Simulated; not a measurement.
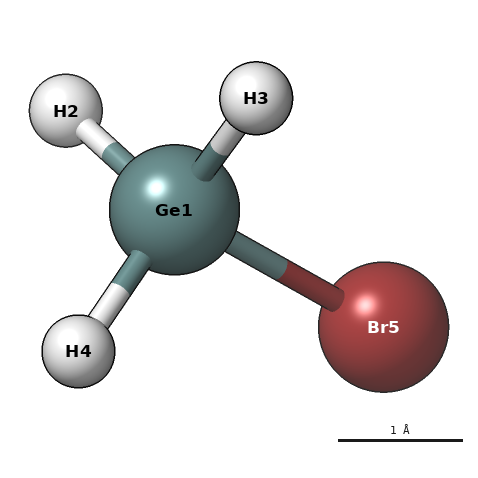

Orthographic view with a scale bar. The computed structure is the end point of a PBE0-D4/def2-TZVP optimisation.

Write Cartesian coordinates in Å in the frame of the picture: x to the right, y up, z towards the viewer, origin at the mean of the atomic positions.

```xyz
5
BrGeH3
Ge  -0.14   0.08   0.10
H   -1.02   0.88  -0.86
H    0.52   0.98   1.15
H   -0.92  -1.07   0.76
Br   1.55  -0.87  -1.15
```

Time and hardware: a run of the PBE0-D4/def2-TZVP relaxation behind this (5 atoms in its input) needed 6.5 s of wall time on 4 threads of Arm Neoverse V1. The host was shared, and the program was a development build.
